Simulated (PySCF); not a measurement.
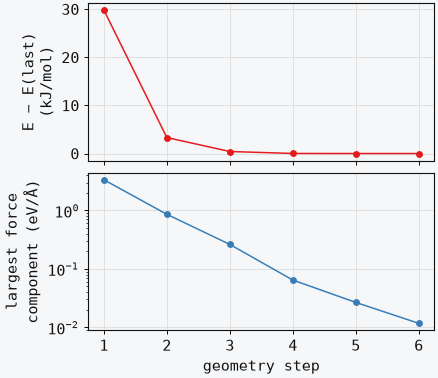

History of a geometry optimisation. The start has point group C2v, which is kept. A held symmetry can leave a saddle point.

CoS2- molecule (charge −1), multiplicity 3; UKS-based B3LYP, Co def2-SVPD, S def2-SVPD; non-relativistic Hamiltonian; density fitting in PySCF.

Question: How did the optimisation end?

Answer: The optimisation met its thresholds at geometry 6, counting the start as the first. The energy fell by about 30 kJ/mol from the first step to the last. The largest force component goes from about 3.4 eV/Å at the start to 0.012 eV/Å at the end.

Cost: the PySCF run behind this (3 atoms in its input) took 13 s (wall time) on 4 threads (processor not recorded).
